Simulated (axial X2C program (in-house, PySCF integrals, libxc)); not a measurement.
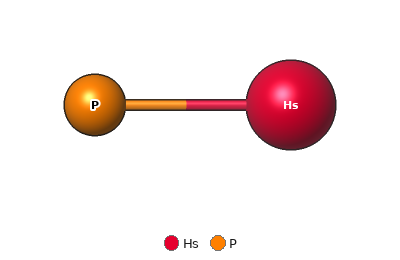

Fig. 1: The molecule at the reference distance of 2.069 Å.

Relativistic diatomic calculation for HsP⁺

HsP⁺, single determinant with Ω = 0. The distance is the PBE0 minimum at charge 1. Computed at this level: expectation values, HF and Kohn-Sham, two-component X2C with atomic mean-field Coulomb and Gaunt terms, Hs dyall-cv3z, P dyall-v3z (cores contracted) (axial X2C program (in-house, PySCF integrals, libxc)).

Log:
```
two-component X2C + atomic mean field  PBE0
basis functions 267  fitting functions 1233  grid points 5076
iter        total energy     max residual
   1     -43118.176595326     8.09e-06
   2     -43118.176595329     8.62e-06
converged
one-electron -58830.22427469  Coulomb 16043.65696684  exact exchange -169.29453929  xc functional -522.02737430  nuclear repulsion 414.33885050  atomic mean-field constant -54.62622439
```

Expectation values by level of theory:

| quantity | PBE0 | HF | B3LYP | TPSSh | BP86 |
| --- | --- | --- | --- | --- | --- |
| effective field for an electron dipole moment (GV/cm) | – | – | – | – | – |
| field gradient at the first nucleus (a.u.) | −1.70 | −6.91 | −1.71 | −1.52 | −1.02 |
| field gradient at the second nucleus (a.u.) | −1.46 | −1.97 | −1.43 | −1.37 | −1.30 |
| A∥/gI, first nucleus (MHz) | – | – | – | – | – |
| A∥/gI, second nucleus (MHz) | – | – | – | – | – |

Each column comes from one determinant, in a basis with contracted cores. A dash marks a value that vanishes by symmetry, wasn't computed or didn't converge. The levels disagree widely: the field gradient at the first nucleus runs from −6.91 to −1.02 a.u. These values aren't reliable properties of the molecule.

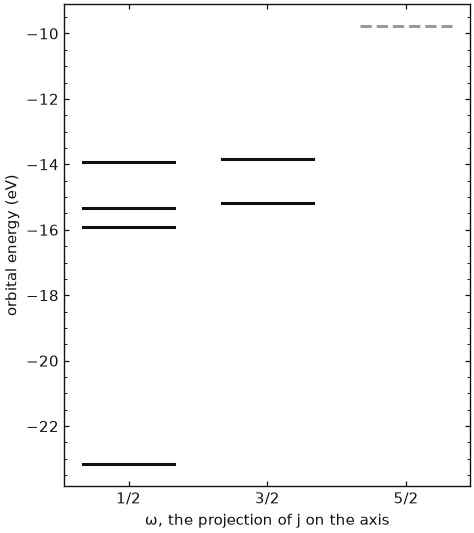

Fig. 2: Orbital energies (PBE0) near the frontier at 2.07 Å, filled (solid) and empty (dashed); the Kramers partners at −ω are degenerate and not drawn. The highest filled spinor (3/2; 76 % Hs d, 19 % P p) lies at −13.84 eV, the lowest empty one (5/2; 99 % Hs d) at −9.77 eV.

Input file:
```
{"zs": [108, 15], "q": 1, "bas": ["dyall-cv3z", "dyall-v3z"], "r0": 2.27, "levels": ["PBE0", "HF", "B3LYP", "TPSSh", "BP86"], "nst": 3}
```

The line is the task of a batch: nuclear charges, charge, bases, the levels to run, a first guess of the distance and further settings. This report covers the levels named above. The log is that of the reference distance, started from orbitals converged before.

Launched within a batch (the task file carries these settings):
```bash
python <driver script> task.json out
```

Key numbers:

- outcome: converged; the levels of theory disagree widely
- hardware: 1 thread of Intel Xeon (Granite Rapids), 64 GiB of memory available, shared host
- wall time: 4.9 s
- peak memory: 0.53 GiB
